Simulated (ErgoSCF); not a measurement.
# SiHSF (SMILES F[Si]S) at UCAM-B3LYP/STO-6G

Aim: the vertical ionisation energy of SiHSF at UCAM-B3LYP/STO-6G, from 2 runs. 

The results are computed with ErgoSCF 3.8.

2 further runs of the same task are left out: 2 that didn't finish.

## (1) Starting point

SiHSF has 4 atoms, charge 0, and is taken as a singlet. SMILES: `F[Si]S`. The coordinates come from a GFN2-xTB relaxation.

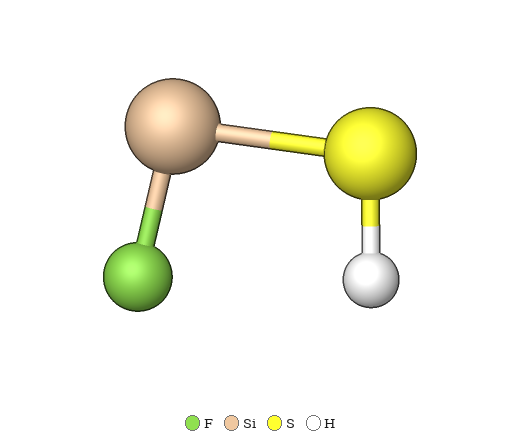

The structure, seen from a chosen angle (fluorine green, silicon light orange, sulfur yellow, hydrogen white).

## (2) The energy at UCAM-B3LYP/STO-6G

Contents of molecule.xyz:

```xyz
4

F     -1.142600    -0.026640     1.045350
Si     0.076170     1.034950     0.792090
S      0.960960     0.002960    -0.897340
H      0.105460    -1.011270    -0.940110
```

Contents of job.ego:

```
set_nthreads(1)
molecule "molecule.xyz"
scf.starting_guess_disturbance = 0.1
tmpdir = "."
spin_polarization = 0
scf.output_mulliken_pop = 1
scf.use_diagonalization = 1
XC.type = "LMG"
basis = "STO-6G"
scf.force_unrestricted = 1
scf.max_number_of_iterations = 150
run "Camb3lyp"
```

Command:

```console
$ ergo job.ego
```

Output, shortened:

```text
[...]
INSC SCF_general constructor, number of basis functions: 24
[...]
INSC Energy   1 =       -744.62058809877
[...]
INDE E_LUMO =          0.12726962878
[...]
INSC Energy  18 =       -785.08205380668  ( diff     -0.000000000014097 )
[...]
RESC CONVERGED after  18 iterations.
RESC FINAL ENERGY:       -785.08205380668
RESC FINAL <S2> =          0.00000000001
[...]
INSC SCF: dipole_moment_x [atomic units] =      -0.25805147
INSC SCF: dipole_moment_y [atomic units] =       0.02864070
INSC SCF: dipole_moment_z [atomic units] =       0.26624289
[...]
```

It took 9.3 s on 1 thread of AMD EPYC 9R45 (Zen 5), shared host; peak memory 0.27 GiB.

## (3) The doublet cation, same level

molecule.xyz is that of step 2.

Contents of job.ego:

```
set_nthreads(1)
molecule "molecule.xyz"
spin_polarization = 1
charge = 1
basis = "STO-6G"
XC.type = "LMG"
scf.max_number_of_iterations = 150
scf.starting_guess_disturbance = 0.1
scf.use_diagonalization = 1
scf.output_mulliken_pop = 1
tmpdir = "."
run "Camb3lyp"
```

Command:

```console
$ ergo job.ego
```

Output, shortened:

```text
[...]
INSC SCF_general constructor, number of basis functions: 24
[...]
INSC Energy   1 =       -733.11471574597
[...]
INDE E_LUMO =         -0.30997955136
[...]
INSC Energy  22 =       -784.83958869922  ( diff     -0.000000000024102 )
[...]
RESC CONVERGED after  22 iterations.
RESC FINAL ENERGY:       -784.83958869922
RESC FINAL <S2> =          0.75960000446
[...]
INSC SCF: dipole_moment_x [atomic units] =       0.21148774
INSC SCF: dipole_moment_y [atomic units] =       1.12287938
INSC SCF: dipole_moment_z [atomic units] =       0.73846306
[...]
```

Wall time 12 s (1 thread of AMD EPYC 9R45 (Zen 5), shared host); peak memory 0.26 GiB.

## (4) Outcome

At UCAM-B3LYP/STO-6G:

| quantity | value |
| --- | --- |
| singlet SiHSF: total energy | -785.08205 Eh |
| singlet SiHSF: dipole moment | 0.95 D |
| doublet cation: total energy | -784.83959 Eh |
| doublet cation: ⟨S²⟩ | 0.760 |
| vertical ionisation energy (to the doublet cation) | 6.598 eV |

In words: Removing an electron at fixed nuclei costs 6.60 eV (637 kJ/mol). In a minimal basis such a difference can be off by several eV, whatever the method.
